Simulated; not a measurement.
```yaml
atoms:
  - { symbol: C, position_ang: [-0.3323, -1.8600, -0.6449] }
  - { symbol: C, position_ang: [-0.1180, -0.7188, -0.2467] }
  - { symbol: Si, position_ang: [0.2076, 0.9728, 0.3638] }
  - { symbol: F, position_ang: [-0.4265, 2.0554, -0.6749] }
  - { symbol: H, position_ang: [-0.5166, -2.8609, -0.9956] }
  - { symbol: H, position_ang: [-0.4389, 1.1504, 1.7023] }
  - { symbol: H, position_ang: [1.6858, 1.1930, 0.4502] }
```

The calculation used an electronic-structure code, RKS revPBE-D4/6-31G*.

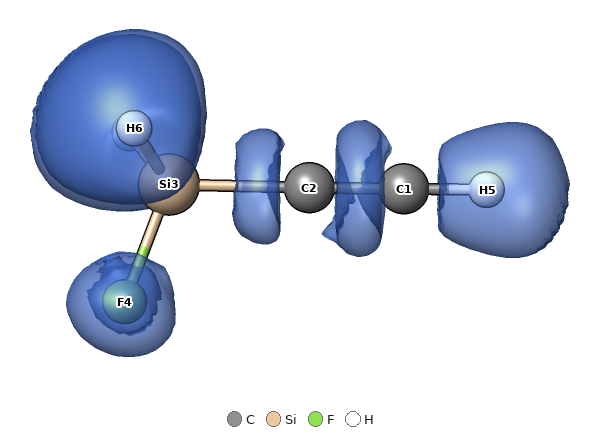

C2H3FSi. Isosurface of the electron localisation function at 0.8 (blue), seen across its widest extent. Only the valence region is drawn (cores and ρ < 0.01 e/Å³ removed).

**Describe the localisation domains.**

At this value the surface marks out one region between bonded C–C atoms (shared pairs), one region between bonded C–Si atoms (shared pairs), three regions around hydrogen nuclei and one region wrapped around F (its lone pairs, merged into a ring or cap).

Values along some short contacts:
C–C (1.23 Å): the ELF peaks at about 0.85 between the atoms; a short, multiple covalent bond. Si–F (1.63 Å): the ELF peaks at about 0.80 in the valence shell of F, 0.6 Å from its nucleus, and is about 0.50 at the midpoint.

Timing: the revPBE-D4/6-31G* relaxation behind this (7 atoms in its input) took 9.1 s (wall time) on one thread of Arm Neoverse V2, with a peak memory of 0.13 GiB. The command was `dft run input.yaml --threads 1 --pin off --max-ram 2048MiB --backend cpu --events-out ev --progress --plain --runs-dir out`. The host was shared with other jobs. The program was a development build.
